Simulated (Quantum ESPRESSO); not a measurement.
# 1T-ZrSSe, 1 layer, stepped through biaxial strain, part 4 of 9

Wanted: a table for 1T-ZrSSe, 1 layer against biaxial strain, and what can be fitted to it.

Quantum ESPRESSO 7.5; plane-wave DFT, PBE, GBRV ultrasoft pseudopotentials.

So far. Step 2 (Relaxing cell and ions of the reference):  The last row is no step: it is a fresh SCF in the final cell with a new plane-wave basis, +0 meV from the row before. Step 3 (Relaxing the ions, -4 %): The relaxation lowers the energy by 18 meV an atom.

**6. Bands along a path, -4 %**

Bands along a path place the edges.

m0.bands.in reads:

```
&control
  prefix = 'm0.bands'
  outdir = './out'
  pseudo_dir = './pseudo'
  calculation = 'bands'
  tefield = .true.
  dipfield = .true.
/
&system
  ibrav = 0
  nat = 3
  ntyp = 3
  ecutwfc = 40
  ecutrho = 200
  occupations = 'smearing'
  smearing = 'fd'
  degauss = 0.002
  edir = 3
  emaxpos = 0.97
  eopreg = 0.04
  eamp = 0.0
  nbnd = 18
/
&electrons
  conv_thr = 1e-07
  mixing_beta = 0.4
  electron_maxstep = 120
  mixing_mode = 'plain'
/
ATOMIC_SPECIES
  Se  78.9710  se_pbe_v1.uspp.F.UPF
  Zr  91.2240  zr_pbe_v1.uspp.F.UPF
  S   32.0600  s_pbe_v1.4.uspp.F.UPF
CELL_PARAMETERS angstrom
  3.59046325632000 0.00000000000000 0.00000000000000
  -1.79523162816000 3.10943239200000 0.00000000000000
  0.00000000000000 0.00000000000000 18.30225778000000
ATOMIC_POSITIONS crystal
  Se  0.666666666700 0.333333333300 0.413654899600
  Zr  0.000000000000 0.000000000000 0.506625287800
  S   0.333333333300 0.666666666700 0.586470445900
K_POINTS crystal_b
4
  0.0000000000 0.0000000000 0.0000000000 12
  0.5000000000 0.0000000000 0.0000000000 12
  0.3333333333 0.3333333333 0.0000000000 12
  0.0000000000 0.0000000000 0.0000000000 1
```

On the command line:

```bash
$ cp -r out/m0.scf.save out/m0.bands.save
$ cp out/m0.scf.xml out/m0.bands.xml
$ OMP_NUM_THREADS=1 mpirun -n 4 pw.x -nk 4 -in m0.bands.in > m0.bands.out
```

The program printed:

```text
[banner, memory and clock lines left out]
Program PWSCF v.7.5 starts

          URL

     Presently no symmetry can be used with electric field

     Atomic positions and unit cell read from directory:
     ./out/m0.bands.save/

     G-vector sticks info

     bravais-lattice index     =            0
     lattice parameter (alat)  =       6.7850  a.u.
     unit-cell volume          =    1378.9003 (a.u.)^3
     number of atoms/cell      =            3
     number of atomic types    =            3
     number of electrons       =        24.00
     number of Kohn-Sham states=           18
     kinetic-energy cutoff     =      40.0000  Ry
     charge density cutoff     =     200.0000  Ry
     Exchange-correlation=  SLA  PW   PBX  PBC
                           (   1   4   3   4   0   0   0)

     celldm(1)=   6.784992  celldm(2)=   0.000000  celldm(3)=   0.000000
     celldm(4)=   0.000000  celldm(5)=   0.000000  celldm(6)=   0.000000

     crystal axes: (cart. coord. in units of alat)
               a(1) = (   1.000000   0.000000   0.000000 )
               a(2) = (  -0.500000   0.866025   0.000000 )
               a(3) = (   0.000000   0.000000   5.097464 )

     reciprocal axes: (cart. coord. in units 2 pi/alat)
               b(1) = (  1.000000  0.577350 -0.000000 )
               b(2) = (  0.000000  1.154701  0.000000 )
               b(3) = (  0.000000 -0.000000  0.196176 )

     PseudoPot. # 1 for Se read from file:
     ./pseudo/se_pbe_v1.uspp.F.UPF
     Pseudo is Ultrasoft + core correction, Zval =  6.0
     Generated by new atomic code, or converted to UPF format
     Using radial grid of  877 points,  6 beta functions with:
                l(1) =   0
                l(2) =   0
                l(3) =   1
                l(4) =   1
                l(5) =   2
                l(6) =   2
     Q(r) pseudized with  8 coefficients,  rinner =    1.300   1.300   1.300
                                                       1.300   1.300

     PseudoPot. # 2 for Zr read from file:
     ./pseudo/zr_pbe_v1.uspp.F.UPF
     Pseudo is Ultrasoft + core correction, Zval = 12.0
     Generated by new atomic code, or converted to UPF format
     Using radial grid of  887 points,  6 beta functions with:
                l(1) =   0
                l(2) =   0
                l(3) =   1
                l(4) =   1
                l(5) =   2
                l(6) =   2
     Q(r) pseudized with  6 coefficients,  rinner =    1.200   1.200   1.200
                                                       1.200   1.200

     PseudoPot. # 3 for S  read from file:
     ./pseudo/s_pbe_v1.4.uspp.F.UPF
     Pseudo is Ultrasoft + core correction, Zval =  6.0
     Generated by new atomic code, or converted to UPF format
     Using radial grid of  907 points,  6 beta functions with:
                l(1) =   0
                l(2) =   0
                l(3) =   1
                l(4) =   1
                l(5) =   2
                l(6) =   2
     Q(r) pseudized with  8 coefficients,  rinner =    1.300   1.300   1.300
                                                       1.300   1.300

     atomic species   valence    mass     pseudopotential
     Se                6.00    78.97100     Se( 1.00)
     Zr               12.00    91.22400     Zr( 1.00)
     S                 6.00    32.06000     S ( 1.00)

     No symmetry found

   Cartesian axes

     site n.     atom                  positions (alat units)
         1        Se     tau(   1) = (   0.5000000   0.2886751   2.1085910  )
         2        Zr     tau(   2) = (   0.0000000   0.0000000   2.5825042  )
         3        S      tau(   3) = (  -0.0000000   0.5773503   2.9895121  )

     number of k points=    37  Fermi-Dirac smearing, width (Ry)=  0.0020
                       cart. coord. in units 2pi/alat
        k(    1) = (   0.0000000   0.0000000   0.0000000), wk =   0.0540541
        k(    2) = (   0.0416667   0.0240563   0.0000000), wk =   0.0540541
        k(    3) = (   0.0833333   0.0481125   0.0000000), wk =   0.0540541
        k(    4) = (   0.1250000   0.0721688   0.0000000), wk =   0.0540541
        k(    5) = (   0.1666667   0.0962250   0.0000000), wk =   0.0540541
        k(    6) = (   0.2083333   0.1202813   0.0000000), wk =   0.0540541
        k(    7) = (   0.2500000   0.1443376   0.0000000), wk =   0.0540541
        k(    8) = (   0.2916667   0.1683938   0.0000000), wk =   0.0540541
        k(    9) = (   0.3333333   0.1924501   0.0000000), wk =   0.0540541
        k(   10) = (   0.3750000   0.2165064   0.0000000), wk =   0.0540541
        k(   11) = (   0.4166667   0.2405626   0.0000000), wk =   0.0540541
        k(   12) = (   0.4583333   0.2646189   0.0000000), wk =   0.0540541
        k(   13) = (   0.5000000   0.2886751   0.0000000), wk =   0.0540541
        k(   14) = (   0.4861111   0.3127314   0.0000000), wk =   0.0540541
        k(   15) = (   0.4722222   0.3367877   0.0000000), wk =   0.0540541
        k(   16) = (   0.4583333   0.3608439   0.0000000), wk =   0.0540541
        k(   17) = (   0.4444444   0.3849002   0.0000000), wk =   0.0540541
        k(   18) = (   0.4305556   0.4089564   0.0000000), wk =   0.0540541
        k(   19) = (   0.4166667   0.4330127   0.0000000), wk =   0.0540541
        k(   20) = (   0.4027778   0.4570690   0.0000000), wk =   0.0540541
        k(   21) = (   0.3888889   0.4811252   0.0000000), wk =   0.0540541
        k(   22) = (   0.3750000   0.5051815   0.0000000), wk =   0.0540541
        k(   23) = (   0.3611111   0.5292377   0.0000000), wk =   0.0540541
        k(   24) = (   0.3472222   0.5532940   0.0000000), wk =   0.0540541
        k(   25) = (   0.3333333   0.5773503   0.0000000), wk =   0.0540541
        k(   26) = (   0.3055556   0.5292377   0.0000000), wk =   0.0540541
        k(   27) = (   0.2777778   0.4811252   0.0000000), wk =   0.0540541
        k(   28) = (   0.2500000   0.4330127   0.0000000), wk =   0.0540541
        k(   29) = (   0.2222222   0.3849002   0.0000000), wk =   0.0540541
        k(   30) = (   0.1944444   0.3367877   0.0000000), wk =   0.0540541
        k(   31) = (   0.1666667   0.2886751   0.0000000), wk =   0.0540541
        k(   32) = (   0.1388889   0.2405626   0.0000000), wk =   0.0540541
        k(   33) = (   0.1111111   0.1924501   0.0000000), wk =   0.0540541
        k(   34) = (   0.0833333   0.1443376   0.0000000), wk =   0.0540541
        k(   35) = (   0.0555556   0.0962250   0.0000000), wk =   0.0540541
        k(   36) = (   0.0277778   0.0481125   0.0000000), wk =   0.0540541
        k(   37) = (   0.0000000   0.0000000   0.0000000), wk =   0.0540541

     Dense  grid:    65927 G-vectors     FFT dimensions: (  32,  32, 160)

[...]
3.6012   3.9698

          k = 0.1250 0.0722 0.0000 (  5862 PWs)   bands (ev):

   -50.2126 -28.2920 -28.1828 -28.1458 -13.9779 -13.1500  -5.2402  -4.2057
    -3.6715  -2.2811  -1.9327  -1.3620   0.2463   0.8293   1.0393   3.0172
     3.5770   4.1792

          k = 0.1667 0.0962 0.0000 (  5864 PWs)   bands (ev):

   -50.2100 -28.2845 -28.2157 -28.1529 -13.8585 -13.1410  -5.0846  -4.4029
    -3.6362  -2.6712  -2.0088  -1.5601   0.1248   1.0778   1.2109   2.8870
     3.5731   4.4193

          k = 0.2083 0.1203 0.0000 (  5870 PWs)   bands (ev):

   -50.2070 -28.2769 -28.2526 -28.1613 -13.7180 -13.1276  -4.9286  -4.5454
    -3.6099  -3.2019  -2.0146  -1.7215  -0.0289   1.3020   1.3730   2.9069
     3.6020   4.6854

          k = 0.2500 0.1443 0.0000 (  5904 PWs)   bands (ev):

   -50.2038 -28.2970 -28.2636 -28.1702 -13.5686 -13.1058  -4.8931  -4.5337
    -3.6864  -3.6016  -2.0996  -1.8364  -0.1921   1.4965   1.5360   3.0777
     3.6649   4.9782

          k = 0.2917 0.1684 0.0000 (  5902 PWs)   bands (ev):

   -50.2005 -28.3364 -28.2548 -28.1791 -13.4302 -13.0656  -5.0036  -4.4434
    -4.0055  -3.6144  -2.2587  -1.9050  -0.3415   1.6661   1.7136   3.3654
     3.7515   5.2794

          k = 0.3333 0.1925 0.0000 (  5906 PWs)   bands (ev):

   -50.1974 -28.3735 -28.2459 -28.1873 -13.3292 -12.9920  -5.1941  -4.5211
    -3.9870  -3.6441  -2.4527  -1.9362  -0.4647   1.8182   1.9122   3.7265
     3.8453   5.4050

          k = 0.3750 0.2165 0.0000 (  5914 PWs)   bands (ev):

   -50.1948 -28.4051 -28.2382 -28.1944 -13.2747 -12.8891  -5.4397  -4.5747
    -3.8792  -3.6814  -2.6217  -1.9434  -0.5609   1.9551   2.1285   3.9308
     4.1116   5.1822

          k = 0.4167 0.2406 0.0000 (  5912 PWs)   bands (ev):

   -50.1928 -28.4293 -28.2322 -28.1998 -13.2498 -12.7877  -5.6659  -4.5428
    -3.8572  -3.7160  -2.7087  -1.9396  -0.6321   2.0700   2.3467   3.9972
     4.4167   4.9336

          k = 0.4583 0.2646 0.0000 (  5908 PWs)   bands (ev):

   -50.1916 -28.4444 -28.2285 -28.2032 -13.2391 -12.7160  -5.8182  -4.4691
    -3.9221  -3.7400  -2.7182  -1.9340  -0.6775   2.1488   2.5280   4.0385
     4.4084   4.9292

          k = 0.5000 0.2887 0.0000 (  5906 PWs)   bands (ev):

   -50.1911 -28.4495 -28.2272 -28.2044 -13.2361 -12.6903  -5.8715  -4.4245
    -3.9709  -3.7485  -2.7109  -1.9316  -0.6935   2.1771   2.6035   4.0524
     4.3349   4.9558

          k = 0.4861 0.3127 0.0000 (  5910 PWs)   bands (ev):

   -50.1911 -28.4487 -28.2271 -28.2059 -13.2323 -12.6914  -5.8621  -4.4316
    -3.9663  -3.7487  -2.7093  -1.9931  -0.6428   2.1678   2.5907   4.0053
     4.3718   4.9779

          k = 0.4722 0.3368 0.0000 (  5910 PWs)   bands (ev):

   -50.1909 -28.4464 -28.2267 -28.2106 -13.2213 -12.6949  -5.8343  -4.4523
    -3.9532  -3.7480  -2.7066  -2.1526  -0.5145   2.1424   2.5527   3.9011
     4.4462   5.0436

          k = 0.4583 0.3608 0.0000 (  5918 PWs)   bands (ev):

   -50.1907 -28.4425 -28.2261 -28.2181 -13.2035 -12.7005  -5.7884  -4.4850
    -3.9332  -3.7436  -2.7091  -2.3656  -0.3470   2.1071   2.4908   3.7783
     4.5181   5.1544

          k = 0.4444 0.3849 0.0000 (  5908 PWs)   bands (ev):

   -50.1904 -28.4371 -28.2283 -28.2251 -13.1795 -12.7081  -5.7251  -4.5267
    -3.9101  -3.7317  -2.7369  -2.5875  -0.1639   2.0678   2.4071   3.6570
     4.5657   5.3131

          k = 0.4306 0.4090 0.0000 (  5914 PWs)   bands (ev):

   -50.1901 -28.4303 -28.2407 -28.2243 -13.1505 -12.7175  -5.6457  -4.5736
    -3.8904  -3.7086  -2.8940  -2.6994   0.0243   2.0273   2.3050   3.5519
     4.5796   5.5164

          k = 0.4167 0.4330 0.0000 (  5902 PWs)   bands (ev):

   -50.1897 -28.4222 -28.2550 -28.2232 -13.1179 -12.7282  -5.5515  -4.6216
    -3.8850  -3.6721  -3.1195  -2.7469   0.2146   1.9843   2.1884   3.4760
     4.5597   5.7547

          k = 0.4028 0.4571 0.0000 (  5901 PWs)   bands (ev):

   -50.1893 -28.4128 -28.2707 -28.2221 -13.0836 -12.7398  -5.4446  -4.6664
    -3.9129  -3.6242  -3.3146  -2.8035   0.4065   1.9337   2.0623   3.4397
     4.5082   6.0160

          k = 0.3889 0.4811 0.0000 (  5905 PWs)   bands (ev):

   -50.1889 -28.4024 -28.2873 -28.2210 -13.0498 -12.7513  -5.3278  -4.7042
    -4.0013  -3.5745  -3.4322  -2.8746   0.6007   1.8677   1.9346   3.4491
     4.4278   6.2817

          k = 0.3750 0.5052 0.0000 (  5901 PWs)   bands (ev):

   -50.1885 -28.3911 -28.3041 -28.2201 -13.0192 -12.7615  -5.2057  -4.7307
    -4.1507  -3.5496  -3.4417  -2.9582   0.7977   1.7684   1.8269   3.5043
     4.3215   6.4572

          k = 0.3611 0.5292 0.0000 (  5901 PWs)   bands (ev):

   -50.1882 -28.3790 -28.3206 -28.2193 -12.9949 -12.7691  -5.0880  -4.7386
    -4.3238  -3.5426  -3.3849  -3.0495   0.9954   1.6430   1.7399   3.5993
     4.1945   6.5054

          k = 0.3472 0.5533 0.0000 (  5911 PWs)   bands (ev):

   -50.1880 -28.3667 -28.3358 -28.2188 -12.9798 -12.7730  -4.9970  -4.7132
    -4.4860  -3.5334  -3.3126  -3.1416   1.1835   1.5241   1.6586   3.7218
     4.0557   6.5198

          k = 0.3333 0.5774 0.0000 (  5907 PWs)   bands (ev):

   -50.1880 -28.3581 -28.3454 -28.2186 -12.9749 -12.7738  -4.9638  -4.6629
    -4.5857  -3.5284  -3.2520  -3.2102   1.2890   1.4651   1.6075   3.8185
     3.9544   6.5228

          k = 0.3056 0.5292 0.0000 (  5893 PWs)   bands (ev):

   -50.1883 -28.3759 -28.3229 -28.2195 -12.9899 -12.7783  -5.0547  -4.7278
    -4.3670  -3.5556  -3.3583  -3.0607   1.1189   1.3741   1.8833   3.5723
     4.2103   6.5151

          k = 0.2778 0.4811 0.0000 (  5893 PWs)   bands (ev):

   -50.1893 -28.3886 -28.2948 -28.2223 -13.0231 -12.8099  -5.1558  -4.7084
    -4.1334  -3.5723  -3.4420  -2.8736   0.9200   1.2449   2.2137   3.3246
     4.4543   6.4867

          k = 0.2500 0.4330 0.0000 (  5889 PWs)   bands (ev):

   -50.1911 -28.3892 -28.2676 -28.2269 -13.0650 -12.8817  -5.1527  -4.6780
    -3.9914  -3.5995  -3.4027  -2.6646   0.7399   1.1360   2.4015   3.1677
     4.5194   6.4049

          k = 0.2222 0.3849 0.0000 (  5877 PWs)   bands (ev):

   -50.1937 -28.3771 -28.2453 -28.2303 -13.1240 -12.9809  -5.0484  -4.6416
    -3.9527  -3.6810  -3.1804  -2.4412   0.5855   1.0342   2.4327   3.0600
     4.3608   6.0840

          k = 0.1944 0.3368 0.0000 (  5873 PWs)   bands (ev):

   -50.1969 -28.3530 -28.2467 -28.2142 -13.2390 -13.0569  -4.9094  -4.5422
    -4.0966  -3.5749  -2.9348  -2.2215   0.4747   0.9337   2.3331   2.9928
     4.0367   5.6908

          k = 0.1667 0.2887 0.0000 (  5873 PWs)   bands (ev):

   -50.2006 -28.3191 -28.2565 -28.1938 -13.4085 -13.0955  -4.7977  -4.5118
    -4.1058  -3.3996  -2.6783  -2.0335   0.4225   0.8466   2.1007   3.0306
     3.6480   5.2901

          k = 0.1389 0.2406 0.0000 (  5887 PWs)   bands (ev):

   -50.2045 -28.2800 -28.2663 -28.1760 -13.5939 -13.1187  -4.7246  -4.6756
    -3.8491  -3.1750  -2.3929  -1.9064   0.4218   0.7854   1.8040   3.1455
     3.2917   4.9203

          k = 0.1111 0.1925 0.0000 (  5875 PWs)   bands (ev):

   -50.2082 -28.2792 -28.2357 -28.1613 -13.7715 -13.1349  -4.9608  -4.5105
    -3.6942  -2.7949  -2.1148  -1.8207   0.4427   0.7346   1.5017   3.0524
     3.2975   4.5911

          k = 0.0833 0.1443 0.0000 (  5865 PWs)   bands (ev):

   -50.2115 -28.2886 -28.1963 -28.1500 -13.9254 -13.1465  -5.1684  -4.2985
    -3.6725  -2.3353  -2.0014  -1.5860   0.4566   0.6449   1.2142   3.0226
     3.4394   4.2983

          k = 0.0556 0.0962 0.0000 (  5863 PWs)   bands (ev):

   -50.2141 -28.2962 -28.1641 -28.1420 -14.0438 -13.1545  -5.3281  -4.0580
    -3.6986  -2.3026  -1.6060  -1.2603   0.4417   0.5001   0.9461   3.1982
     3.5519   4.0377

          k = 0.0278 0.0481 0.0000 (  5863 PWs)   bands (ev):

   -50.2158 -28.3011 -28.1430 -28.1372 -14.1182 -13.1593  -5.4283  -3.8379
    -3.7271  -2.4664  -1.1145  -0.9905   0.3424   0.3665   0.7457   3.4760
     3.6188   3.8366

          k = 0.0000 0.0000 0.0000 (  5877 PWs)   bands (ev):

   -50.2163 -28.3027 -28.1356 -28.1356 -14.1436 -13.1609  -5.4624  -3.7385
    -3.7385  -2.5523  -0.8791  -0.8791   0.2738   0.2738   0.6847   3.6376
     3.6376   3.7600

     XML data file, pseudopotentials, collected wavefunctions

                                        0.00s GPU  (     579 calls)
[key lines of the parts left out:]
Dipole field         -0.0000 Ry au,
```

It took 26 s on 4 MPI ranks of Arm Neoverse V1, shared host; peak memory 0.31 GiB.

This step gave:

| Item | Value |
| --- | --- |
| valence top, on the run's zero | -0.8791 eV |

Band numbers count within the set of bands kept for display. The electronic bands at the labelled points (eV, zero at the highest filled level of the SCF mesh; v1 is the highest filled band, c1 the lowest empty one):

```
point     v4     v3     v2     v1    c1    c2    c3    c4
    Γ  -2.86  -1.67   0.00   0.00  1.15  1.15  1.56  4.52
    M  -3.09  -2.87  -1.83  -1.05  0.19  3.06  3.48  4.93
    K  -3.71  -2.65  -2.37  -2.33  2.17  2.34  2.49  4.70
    Γ  -2.86  -1.67   0.00   0.00  1.15  1.15  1.56  4.52
```

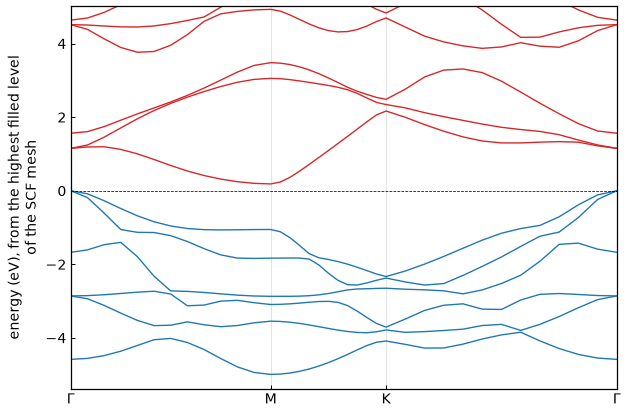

Electronic bands along the path; lines of filled and empty bands in two colours.

Along this path the valence top lies at Γ and the conduction bottom at M.

(Part 4 of 9 ends here.)

[Logs are printed without paths, hosts, clocks, repeated set-up lines and the standing remarks that a program may print on its own settings, such as how far it seeks lower states.]

[Hosts, paths, dates, database ids (printed as entryN), source tags and the programs' standing remarks are cut or masked in the printed files.]

[Maps of the electrostatic potential energy from the unnamed code leave out the sawtooth potential of an applied field or a dipole correction, so their vacuum need not be flat; planar profiles and work functions include it.]
